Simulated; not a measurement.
# HgPtO3: one candidate structure

Aim: relax HgPtO3 from this start, cubic perovskite type (Pm-3m, No. 221), and see where it ends.

Program: an electronic-structure code. Level of theory: DFT r2SCAN, scalar-relativistic, plane waves, PAW. These are calculated values, not measurements.

1 further run of the same task is left out (set aside as unsound or not needed).

## (1) The structure to begin with

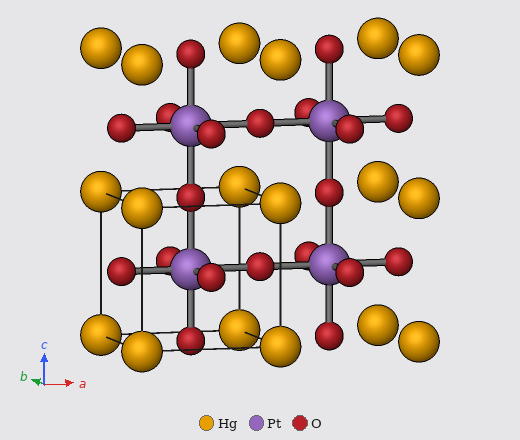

Start, viewed slightly off an axis; mercury amber, platinum purple, oxygen red. 2×1×2 cells are drawn. Atoms on the faces are drawn again on the opposite ones.

Structure file:

```cif
data_structure
_symmetry_space_group_name_H-M 'Pm-3m'
_symmetry_Int_Tables_number 221
_cell_length_a 3.9071
_cell_length_b 3.9071
_cell_length_c 3.9071
_cell_angle_alpha 90.000
_cell_angle_beta 90.000
_cell_angle_gamma 90.000
_cell_volume 59.64
loop_
_atom_site_label
_atom_site_type_symbol
_atom_site_symmetry_multiplicity
_atom_site_Wyckoff_symbol
_atom_site_fract_x
_atom_site_fract_y
_atom_site_fract_z
_atom_site_occupancy
Hg1 Hg 1 a 0.00000 0.00000 0.00000 1
Pt1 Pt 1 b 0.50000 0.50000 0.50000 1
O1 O 3 c 0.00000 0.50000 0.50000 1
```

## (2) Probe: one point at the start

Input file input.yaml:

```yaml
crystal:
  lattice:
    - [3.9071002517, 0.0, 0.0]
    - [0.0, 3.9071002517, 0.0]
    - [0.0, 0.0, 3.9071002517]
  atoms:
    - { symbol: Hg, position: [0.0, 0.0, 0.0] }
    - { symbol: Pt, position: [0.5, 0.5, 0.5] }
    - { symbol: O, position: [0.0, 0.5, 0.5] }
    - { symbol: O, position: [0.5, 0.0, 0.5] }
    - { symbol: O, position: [0.5, 0.5, 0.0] }
basis:
  ecutwfc: 500
kpoints:
  mp_grid: { grid: [6, 6, 6] }
hamiltonian:
  xc: r2scan
scf:
  occupations: { method: gaussian, width: 0.1 }
  lower_state_search: "off"
output:
  forces: true
  stress: true
  eigenvalues: true
```

Run with:

```
dft run input.yaml --threads 1 --pin off --max-ram 2560MiB --backend cpu --events-out ev --progress --plain --runs-dir out
```

The program printed (excerpt; [...] marks lines left out):

```text
[...]
SCF converged after 8 iterations
Free energy (F): -28062.843817 eV
[...]
E sigma→0 (E₀):  -28062.833422 eV
Entropy (-TS):   -0.020791 eV (-4.158 meV/atom)
Fermi energy:    13.519353 eV
[...]
--- Forces (eV/Å), atoms counted from 1 ---
  atom   1  Hg    -0.00000000     0.00000000     0.00000000
  atom   2  Pt     0.00000000     0.00000000     0.00000000
  atom   3  O      0.00000000    -0.00000000    -0.00000000
  atom   4  O     -0.00000000    -0.00000000    -0.00000000
  atom   5  O     -0.00000000    -0.00000000     0.00000000
[...]
--- Stress (GPa, compression-positive) ---
        5.796077       0.000000       0.000000
       -0.000000       5.796077       0.000000
       -0.000000       0.000000       5.796077
  P = ⅓ Tr σ = 5.7961 GPa (57.961 kbar)
--- Band table (eV; the first three rows and the last of 20) ---
[...]
```

Wall time 5.4 s (1 thread of Arm Neoverse V2, shared host); peak memory 0.46 GiB.

Read-out: pressure 5.8 GPa, largest force 0.00 eV/Å, gap on this mesh none (metal). Stress or forces are large, so a loose relaxation on a coarse mesh comes first.

## (3) A loose first relaxation

input.yaml: that of step 2 with these lines changed.

```diff
@@ -14,3 +14,3 @@
 kpoints:
-  mp_grid: { grid: [6, 6, 6] }
+  mp_grid: { grid: [4, 4, 4] }
 hamiltonian:
@@ -24 +24,6 @@
   eigenvalues: true
+relax:
+  adjacent_minimum: "off"
+  f_tol: 0.04
+  max_steps: 70
+  cell: { stress_tol: 0.4 }
```

Run with:

```
dft run input.yaml --threads 1 --pin off --max-ram 2560MiB --backend cpu --events-out ev --progress --plain --runs-dir out
```

The program printed (excerpt; [...] marks lines left out):

```text
Warning: RAYON_NUM_THREADS=1 ignored (pool sized by the plan → 1); use --threads N
[...]
Pseudopotentials: kind: paw
Pseudopotential: Hg, paw, valence charge 20, recommended cutoff 500 eV (meta_gga), Hg.paw
Pseudopotential: Pt, paw, valence charge 18, recommended cutoff 500 eV (meta_gga), Pt.paw
Pseudopotential: O, paw, valence charge 6, recommended cutoff 500 eV (meta_gga), O.paw
Functional definition: r2SCAN
[...]
Crystal: 5 atoms, lattice volume = 59.644 Å³
Basis set: ecut = 500 eV, 1503 PW (Γ), exchange–correlation on 120×120×120 points (64 copies of the dense FFT grid, shifted against one another)
Bands: 34, of which v1, the nominal top of the filled ones, is band 28 counted from 1 (27 counted from 0)
Symmetry: 48 space group operations
Space group: Pm-3m (ITA 221), of the structure as read, at distance tolerance 3.9e-5 Å
k-points: 10 of 64
[...]
--- Stress (GPa, compression-positive) ---
       -0.216628      -0.000000       0.000000
       -0.000000      -0.216628       0.000000
        0.000000       0.000000      -0.216628
  P = ⅓ Tr σ = -0.2166 GPa (-2.166 kbar)
--- Band table (eV; the first three rows and the last of 10) ---
[...]
--- Relaxed structure (2 steps of the walk, 2 accepted, 1 SCFs on fresh bases) ---
  F+E_penalty+E_count = -28062.85968607 eV   max|allowed force component| = 1.068e-29 eV/Å   (the final SCF, on the basis selected at the relaxed cell)
  cell:  # Å, volume = 61.4037 Å³
    - [3.9451626372648962, 2.6080301330243816e-34, 5.135813185032629e-34]
    - [2.6080301330243816e-34, 3.9451626372648962, 0.0]
    - [5.135813185032629e-34, 0.0, 3.9451626372648962]
  atoms:
    - { symbol: Hg, position: [-2.9575846335899676e-35, 4.171940129846962e-38, 2.8754295048791354e-36] }
    - { symbol: Pt, position: [0.5, 0.5, 0.5] }
    - { symbol: O, position: [3.2862051484332926e-36, 0.5, 0.5] }
    - { symbol: O, position: [0.5, 5.551889557411672e-37, 0.5] }
    - { symbol: O, position: [0.5, 0.5, -4.621225989984264e-37] }
```

Run time: 9.7 s. Hardware: 1 thread of Arm Neoverse V2, shared host; peak memory 0.44 GiB.

Step by step:

| step | E - E(step 1) (eV/cell) | largest force component (eV/Å) | pressure (GPa) | volume (Å³) |
| --- | --- | --- | --- | --- |
| 1 | 0.0000 | 0.0000 | 5.89 | 59.64 |
| 2 | -0.0291 | 0.0000 | -0.21 | 61.40 |
| 3 | -0.0301 | 0.0000 | -0.22 | 61.40 |

Step 1 is the start. Step 3 repeats the geometry before it on a plane-wave basis chosen anew for that cell, so its energy need not be comparable with the rows above.

|  | before | after | change |
| --- | --- | --- | --- |
| a (Å) | 3.907 | 3.945 | +1.0 % |
| b (Å) | 3.907 | 3.945 | +1.0 % |
| c (Å) | 3.907 | 3.945 | +1.0 % |
| volume (Å³/atom) | 11.93 | 12.28 | +3.0 % |
| shortest distance (Å) | 1.954 | 1.973 | +1.0 % |
| space group (0.01 Å) | Pm-3m | Pm-3m | same |

The run keeps the 48 symmetry operations of the start, so it could not have lowered the symmetry.

## (4) Relaxing cell and atoms

Input file input.yaml:

```yaml
crystal:
  lattice:
    - [3.9451626373, 0.0, 0.0]
    - [0.0, 3.9451626373, 0.0]
    - [0.0, 0.0, 3.9451626373]
  atoms:
    - { symbol: Hg, position: [0.0, 0.0, 0.0] }
    - { symbol: Pt, position: [0.5, 0.5, 0.5] }
    - { symbol: O, position: [0.0, 0.5, 0.5] }
    - { symbol: O, position: [0.5, 0.0, 0.5] }
    - { symbol: O, position: [0.5, 0.5, 0.0] }
basis:
  ecutwfc: 500
kpoints:
  mp_grid: { grid: [10, 10, 10] }
hamiltonian:
  xc: r2scan
scf:
  occupations: { method: gaussian, width: 0.1 }
output:
  forces: true
  stress: true
  eigenvalues: true
relax:
  adjacent_minimum: "off"
  f_tol: 0.01
  max_steps: 80
  cell: { stress_tol: 0.05 }
```

Run with:

```
dft run input.yaml --threads 1 --pin off --max-ram 2560MiB --backend cpu --events-out ev --progress --plain --runs-dir out
```

The program printed (excerpt; [...] marks lines left out):

```text
Warning: RAYON_NUM_THREADS=1 ignored (pool sized by the plan → 1); use --threads N
[...]
Pseudopotentials: kind: paw
Pseudopotential: Hg, paw, valence charge 20, recommended cutoff 500 eV (meta_gga), Hg.paw
Pseudopotential: Pt, paw, valence charge 18, recommended cutoff 500 eV (meta_gga), Pt.paw
Pseudopotential: O, paw, valence charge 6, recommended cutoff 500 eV (meta_gga), O.paw
Functional definition: r2SCAN
[...]
Crystal: 5 atoms, lattice volume = 61.404 Å³
Basis set: ecut = 500 eV, 1551 PW (Γ), exchange–correlation on 120×120×120 points (64 copies of the dense FFT grid, shifted against one another)
Bands: 34, of which v1, the nominal top of the filled ones, is band 28 counted from 1 (27 counted from 0)
Symmetry: 48 space group operations
Space group: Pm-3m (ITA 221), of the structure as read, at distance tolerance 3.9e-5 Å
k-points: 56 of 1000
[...]
--- Stress (GPa, compression-positive) ---
       -0.001569       0.000000      -0.000000
        0.000000      -0.001569       0.000000
       -0.000000       0.000000      -0.001569
  P = ⅓ Tr σ = -0.0016 GPa (-0.016 kbar)
--- Band table (eV; the first three rows and the last of 56) ---
[...]
--- Relaxed structure (2 steps of the walk, 2 accepted, 1 SCFs on fresh bases) ---
  F+E_penalty+E_count = -28062.85607757 eV   max|allowed force component| = 7.363e-30 eV/Å   (the final SCF, on the basis selected at the relaxed cell)
  cell:  # Å, volume = 61.4306 Å³
    - [3.9457382437333446, -2.407412430484045e-35, 8.024708101613482e-36]
    - [-2.407412430484045e-35, 3.9457382437333446, 7.021619588911796e-36]
    - [0.0, 7.021619588911796e-36, 3.9457382437333446]
  atoms:
    - { symbol: Hg, position: [1.0567591286349675e-37, 1.191833603723648e-38, -1.509655898049954e-38] }
    - { symbol: Pt, position: [0.5, 0.5, 0.5] }
    - { symbol: O, position: [-4.131689826241984e-38, 0.5, 0.5] }
    - { symbol: O, position: [0.5, 1.9863893395394284e-39, 0.5] }
    - { symbol: O, position: [0.5, 0.5, 2.7809450753555672e-39] }
```

Wall time 33 s (1 thread of Arm Neoverse V2, shared host); peak memory 0.54 GiB.

Relaxation path:

| step | E - E(step 1) (eV/cell) | largest force component (eV/Å) | pressure (GPa) | volume (Å³) |
| --- | --- | --- | --- | --- |
| 1 | 0.0000 | 0.0000 | 0.08 | 61.40 |
| 2 | 0.0000 | 0.0000 | 0.00 | 61.43 |
| 3 | 0.0000 | 0.0000 | 0.00 | 61.43 |

Step 1 is the start. Step 3 repeats the geometry before it on a plane-wave basis chosen anew for that cell, so its energy need not be comparable with the rows above.

|  | before | after | change |
| --- | --- | --- | --- |
| a (Å) | 3.945 | 3.946 | 0.0 % |
| b (Å) | 3.945 | 3.946 | 0.0 % |
| c (Å) | 3.945 | 3.946 | 0.0 % |
| volume (Å³/atom) | 12.28 | 12.29 | 0.0 % |
| shortest distance (Å) | 1.973 | 1.973 | 0.0 % |
| space group (0.01 Å) | Pm-3m | Pm-3m | same |

The run keeps the 48 symmetry operations of the start, so it could not have lowered the symmetry.

## (5) Results

Formation energies count from the elements, computed with the same settings in runs not shown here.

```
                          quantity                                                                      value
                              cell  a = 3.946 Å, b = 3.946 Å, c = 3.946 Å, α = 90.00°, β = 90.00°, γ = 90.00°
                       space group                                                            Pm-3m (No. 221)
                            volume                                                              12.29 Å³/atom
                   gap on the mesh                                                               none (metal)
formation energy from the elements                                                             -0.057 eV/atom
```

In words: The space group stayed Pm-3m, and from the first guess the volume went from 11.93 to 12.29 Å³/atom. With -0.06 eV/atom it lies under the elements, which doesn't yet make it stable against other compounds of them. Spin-orbit coupling is left out for Hg, Pt.
